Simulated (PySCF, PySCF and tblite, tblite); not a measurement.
# C₆H₁₀ClF: conformers and averaged spectra, part 3 of 3

PySCF and tblite. Atoms count from 0. Earlier steps stand in the parts before.

## (9) Shieldings, conformer 5: PBE0/pcSseg-1

Job settings and geometry (Å):

```
{"job": {"xc": "PBE0", "basis": "pcSseg-1", "kind": "nmr", "pop": false}, "charge": 0, "multiplicity": 1}
C      2.359519     0.148162    -1.200964
C      1.017610    -0.383785    -0.714460
C      0.667728     0.112314     0.687470
Cl     0.471847     1.907750     0.666528
C     -0.552398    -0.539511     1.250429
C     -1.797028    -0.404979     0.811678
C     -2.358111     0.418672    -0.290357
F     -2.755623    -1.123036     1.451241
H      3.160015    -0.160817    -0.532421
H      2.575004    -0.233091    -2.195679
H      2.344798     1.234085    -1.242608
H      0.229934    -0.095399    -1.410499
H      1.046503    -1.475608    -0.674251
H      1.513335    -0.059989     1.357560
H     -0.391131    -1.195720     2.093974
H     -1.645319     1.166810    -0.617761
H     -3.264199     0.910955     0.060550
H     -2.631243    -0.220494    -1.130419
```

The log of the run:

```text
coarse grid: 15432 points
cycle   1  E = -793.9723322737  dE =  8.532e-01  |g| = 5.682e-01  |ddm| = 3.707e+00
cycle   2  E = -793.9467371602  dE =  2.560e-02  |g| = 7.126e-01  |ddm| = 9.506e-01
cycle   3  E = -794.0400388126  dE = -9.330e-02  |g| = 8.717e-02  |ddm| = 5.093e-01
cycle   4  E = -794.0415106248  dE = -1.472e-03  |g| = 3.333e-02  |ddm| = 9.097e-02
cycle   5  E = -794.0417406460  dE = -2.300e-04  |g| = 9.216e-03  |ddm| = 2.966e-02
cycle   6  E = -794.0417579074  dE = -1.726e-05  |g| = 4.071e-03  |ddm| = 1.158e-02
cycle   7  E = -794.0417617216  dE = -3.814e-06  |g| = 9.229e-04  |ddm| = 4.260e-03
final grid: 144320 points
cycle   8  E = -794.0960712037  dE = -5.027e-05  |g| = 9.560e-03  |ddm| = 3.323e-02
cycle   9  E = -794.0960592368  dE =  1.197e-05  |g| = 1.231e-02  |ddm| = 1.754e-02
cycle  10  E = -794.0960917137  dE = -3.248e-05  |g| = 1.849e-03  |ddm| = 1.080e-02
cycle  11  E = -794.0960922996  dE = -5.860e-07  |g| = 4.109e-04  |ddm| = 1.878e-03
cycle  12  E = -794.0960923338  dE = -3.417e-08  |g| = 1.484e-04  |ddm| = 4.283e-04
cycle  13  E = -794.0960923387  dE = -4.895e-09  |g| = 4.218e-05  |ddm| = 1.404e-04
cycle  14  E = -794.0960923391  dE = -3.781e-10  |g| = 9.150e-06  |ddm| = 3.789e-05
converged SCF energy = -794.0960923391

GIAO shielding tensors (ppm)
atom      isotropic    diamagn.    paramagn.     s11        s22        s33       span
  0 C      171.837     245.700     -73.863    158.679    168.453    188.379     29.700
  1 C      149.600     248.269     -98.670    135.396    147.050    166.353     30.957
  2 C      122.515     249.682    -127.167     91.913    128.470    147.163     55.250
  3 Cl     786.476    1148.796    -362.320    605.384    701.563   1052.483    447.100
  4 C       71.566     256.985    -185.419    -18.112     87.110    145.701    163.813
  5 C       10.157     253.850    -243.693    -94.082     55.009     69.543    163.626
  6 C      167.624     251.378     -83.754    158.445    161.010    183.418     24.973
  7 F      252.653     475.982    -223.329    158.252    286.716    312.991    154.740
  8 H       30.984      28.945       2.039     26.707     28.462     37.782     11.075
  9 H       30.584      27.912       2.672     25.806     27.660     38.285     12.479
 10 H       30.050      29.450       0.599     24.805     31.117     34.227      9.422
 11 H       30.002      32.680      -2.678     24.983     30.753     34.271      9.288
 12 H       29.964      32.099      -2.136     24.605     29.798     35.488     10.883
 13 H       27.681      32.400      -4.718     24.489     25.221     33.334      8.844
 14 H       25.746      31.132      -5.386     23.068     25.931     28.239      5.170
 15 H       28.651      31.626      -2.975     23.284     28.137     34.530     11.246
 16 H       29.712      27.060       2.651     25.871     27.159     36.105     10.233
 17 H       29.711      29.271       0.441     26.253     27.143     35.738      9.484
```

It took 55 s on 1 thread of AMD EPYC, shared host; peak memory 0.88 GiB.

Key values: HOMO -7.22 eV, LUMO -0.21 eV; dipole 1.89 D.

## (10) The ensemble: properties at PBE0/pcSseg-1

Job settings and geometry (Å):

```
{"job": {"study": "conf", "smiles": "CC[C@@H](Cl)/C=C(\\C)F", "search": {"seed": 2553, "n_embed": 90, "ff_keep": 18, "window": 3.0, "nmax": 10, "temps": [200, 250, 298.15, 350, 400], "t_ref": 298.15, "order": 0.002}, "level": {"nmr": {"xc": "PBE0", "basis": "pcSseg-1"}}, "kind": "conf"}, "charge": 0, "multiplicity": 1}
C      2.152739    -0.098362    -0.746320
C      1.770276     0.109139     0.715573
C      0.283203    -0.145050     0.926295
Cl    -0.079048    -0.033212     2.700832
C     -0.568185     0.848571     0.223078
C     -1.716237     0.590378    -0.388146
C     -2.452805    -0.690407    -0.560180
F     -2.354107     1.628365    -0.985775
H      3.214069     0.089286    -0.884638
H      1.940313    -1.118980    -1.056322
H      1.594565     0.578119    -1.388894
H      2.342068    -0.572983     1.347010
H      2.007861     1.129740     1.020740
H      0.029681    -1.168857     0.646934
H     -0.222579     1.872333     0.252074
H     -2.377185    -1.028318    -1.593970
H     -3.506454    -0.525135    -0.340339
H     -2.066935    -1.458310     0.100391
```

The log of the run:

```text
conformer  sym    E(xTB)   E(DFT)   G(298.15 K)  weight  dipole/D
    1     C1      0.243    0.390    0.079   0.4133    2.162
    2     C1      0.000    0.000    0.000   0.4718    2.495
    3     C1      1.301    0.729    0.862   0.1101    2.644
    4     C1      0.805    2.423    3.259   0.0019    1.976
    5     C1      1.005    2.297    3.016   0.0029    1.888

mean shielding (ppm) by class
class atoms           200 K      250 K   298.15 K      350 K      400 K
  0 C  0            172.904    173.039    173.142     173.23    173.296
  1 C  1            149.631    149.702     149.75    149.786    149.812
  2 C  2            122.334     122.28     122.25    122.231    122.222
  3 Cl 3            729.263    731.243    732.666    733.869    734.817
  4 C  4             69.548      69.61     69.662     69.711     69.753
  5 C  5             13.849     13.938     14.007     14.062     14.099
  6 C  6            170.154    170.147     170.14    170.131     170.12
  7 F  7            257.379    257.499    257.572    257.619    257.641
  8 H  8,9,10        30.667     30.652     30.643     30.635      30.63
  9 H  11            29.842      29.86     29.871      29.88     29.887
 10 H  12            29.952     29.944     29.938     29.933      29.93
 11 H  13            27.551     27.539      27.53     27.522     27.517
 12 H  14            26.318     26.303     26.292     26.282     26.274
 13 H  15,16,17      29.594     29.593     29.592     29.591      29.59
```

It took 5.8 min on 1 thread of AMD EPYC, shared host. This counts the runs that the step sums up.

The search (ETKDG and KDG, MMFF94s, GFN2-xTB) embedded 90 structures, kept 6 distinct ones after the force field and 6 after xTB; 5 were carried on (window 3.0 kcal/mol at the search's own energies). Energies: PBE0/pcSseg-1 with D3(BJ).

Conformer by conformer (298 K):

```tsv
no.	group	mirror pair	ΔE xTB	ΔE DFT	ΔG	weight (%)	μ (D)	C0–C1–C2–Cl3 (°)	Cl3–C2–C4–C5 (°)	A, B, C (GHz)
1	C1	no	0.24	0.39	0.08	41.3	2.16	65	-84	2.74, 0.87, 0.77
2	C1	no	0.00	0.00	0.00	47.2	2.50	175	-98	1.89, 1.07, 0.81
3	C1	no	1.30	0.73	0.86	11.0	2.64	-65	-119	2.32, 0.93, 0.81
4	C1	no	0.81	2.42	3.26	0.2	1.98	174	58	1.84, 1.24, 0.90
5	C1	no	1.00	2.30	3.02	0.3	1.89	64	56	2.59, 0.98, 0.87
```

Energies in kcal/mol. ΔG holds xTB vibrations and rotation, symmetry numbers and mirror pairs.

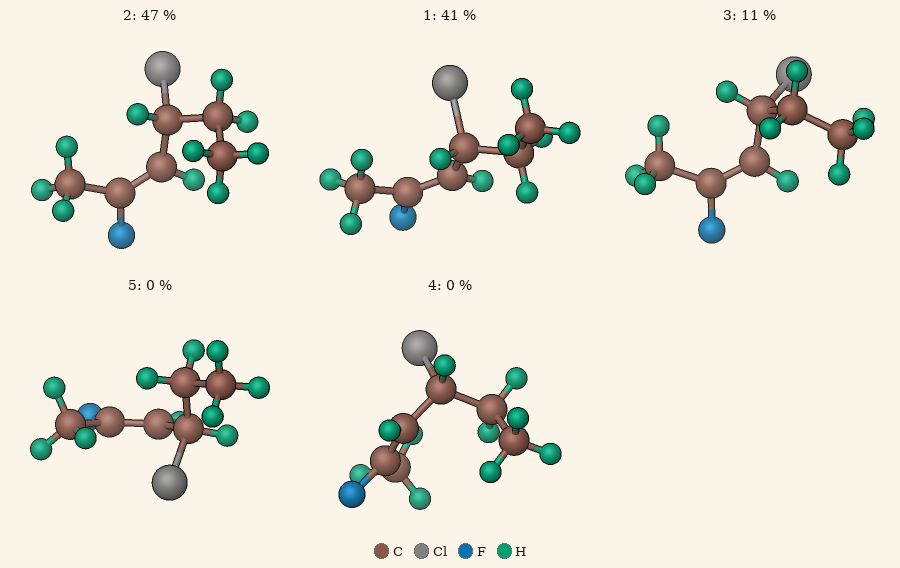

Conformers, most populated first.

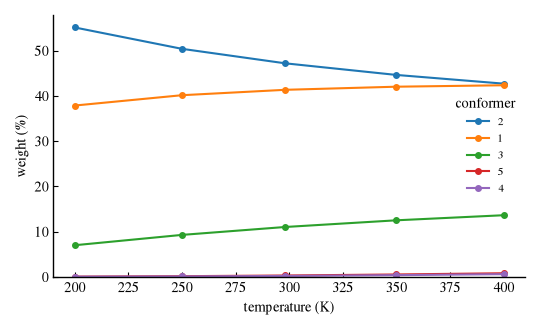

Weights against temperature.

How the weights hang on the way they are made:

```tsv
scheme	2	1	3	5	4	mean μ (D)
DFT free energy	47	41	11	0	0	2.37
DFT energy, symmetry counted	54	28	16	1	1	2.41
DFT energy alone	54	28	16	1	1	2.41
xTB energy, symmetry counted	45	30	5	8	12	2.29
xTB free energy	43	48	4	2	3	2.31
lowest conformer only	100	0	0	0	0	2.50
equal weights	20	20	20	20	20	2.23
conformers found from three starts alone	81	0	19	0	0	2.52
```

Shifts against references run at the same level (¹⁹F CFCl3 170.9, ³⁵Cl HCl 950, ¹³C TMS 186.9, ¹H TMS 31.72 ppm of shielding), by class of atoms, at 298 K:

```tsv
atoms	environment	no. 2	no. 1	no. 3	average
C5	fully substituted alkene carbon	173.1	174.0	168.0	172.9
C4	alkene CH	117.6	117.5	115.2	117.3
C2	allylic sp3 CH bonded to Cl	63.8	65.7	64.3	64.7
C1	sp3 CH2	37.9	36.6	36.1	37.2
C6	allylic methyl carbon	16.6	17.1	16.3	16.8
C0	methyl carbon	14.4	14.5	8.3	13.8
H14	hydrogen on an alkene CH	5.28	5.52	5.67	5.42
H13	hydrogen on an allylic sp3 CH bonded to Cl	4.12	4.15	4.63	4.19
H15, H16, H17	hydrogen on an allylic methyl carbon	2.10	2.17	2.05	2.12
H11	hydrogen on an sp3 CH2	2.04	1.68	1.65	1.85
H12	hydrogen on an sp3 CH2	1.70	1.82	1.95	1.78
H8, H9, H10	hydrogen on a methyl carbon	0.92	1.21	1.23	1.07
Cl3	chlorine bonded to C	236	205	184	217
F7	vinylic fluorine	-85.5	-87.4	-89.1	-86.6
```

Effective distances for nuclear Overhauser effects, ⟨r⁻⁶⟩^(−1/6) over all pairs of two classes (Å): H11···H12 1.77; H8···H11 2.60; H8···H12 2.61; H12···H14 2.61; H13···H15 2.61; H11···H13 2.63; H12···H13 2.68; H11···H14 2.85.

## (11) Results

This closing draws on all 3 parts.

| quantity | value |
| --- | --- |
| conformers | 5; the first in weight is no. 2 (C1), 47 % at 298 K |
| root-mean-square dipole | 2.38 D |
| averaged ¹³C shifts (PBE0/pcSseg-1) | 172.9, 117.3, 64.7, 37.2, 16.8, 13.8 ppm |
| averaged ¹H shifts (PBE0/pcSseg-1) | 5.42, 4.19, 2.12, 1.85, 1.78, 1.07 ppm |
| averaged ¹⁹F shifts (PBE0/pcSseg-1) | -86.6 ppm |

Conformer 2 leads with 47 % at 298 K, and its share goes from 55 % at 200 K to 43 % at 400 K. Among conformers over 5 %, C0 differs by 6.2 ppm, while the average moves by 0.4 ppm from 200 to 400 K.
